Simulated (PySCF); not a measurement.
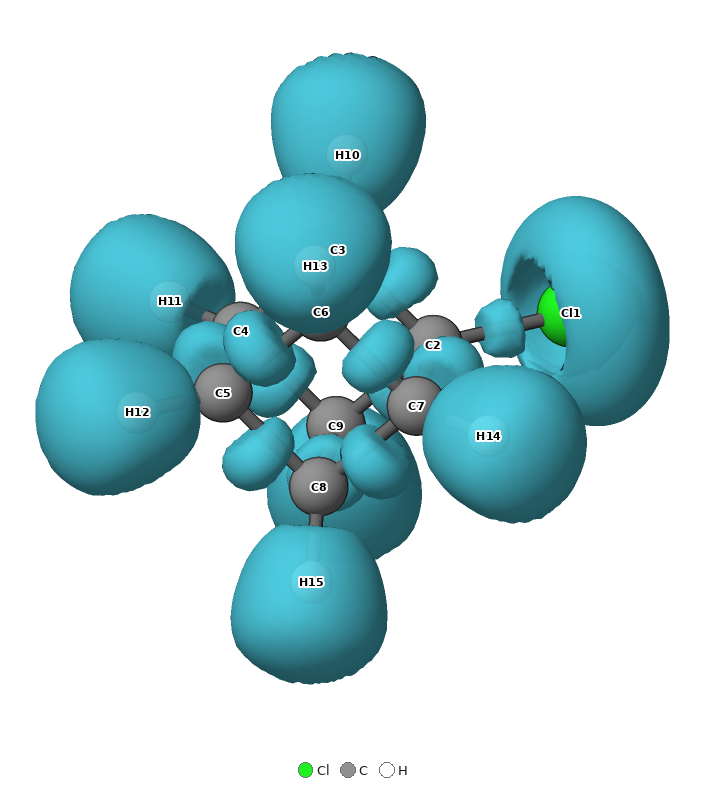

C₈H₇Cl. Isosurface of the ELF at 0.8 (cyan), seen at a tilt. Core shells and regions of very low density are left out.

Geometry: GFN2-xTB.

Computed with PBE0/def2-SVPD, SCF density, gas phase in PySCF.

```xyz
16

Cl   -0.5605    2.2920   -1.8981
C    -0.2387    0.9700   -0.8039
C    -0.0059    1.1201    0.7139
C    -0.9475   -0.0783    0.9613
C     0.2554   -1.0411    0.8629
C     1.1960    0.1566    0.6091
C     0.9662    0.0124   -0.9108
C     0.0209   -1.1814   -0.6566
C    -1.1856   -0.2231   -0.5574
H    -0.0191    2.0574    1.2547
H    -1.7225   -0.1137    1.7165
H     0.4568   -1.8602    1.5418
H     2.1589    0.3127    1.0787
H     1.7318    0.0602   -1.6740
H     0.0316   -2.1102   -1.2128
H    -2.1455   -0.3644   -1.0368
```

Question: Identify the bonds, lone pairs and shells in this picture.

Answer: The surface consists of twelve regions between bonded C–C atoms (shared pairs), one region between bonded C–Cl atoms (shared pairs), seven regions around hydrogen nuclei and one ring or bowl of non-bonding electrons around Cl.

Values along some short contacts:
C–C (1.54 Å): the ELF peaks at about 0.95 between the atoms; localised, covalent bonding. C–Cl (1.75 Å): the ELF peaks at about 0.90 between the atoms: a shared electron pair.

The TDDFT PBE0/def2-SVPD run behind this (16 atoms in its input) took 91 s of wall time on one thread of Arm Neoverse N1, with a peak memory of 0.93 GiB. The host was shared with other jobs.
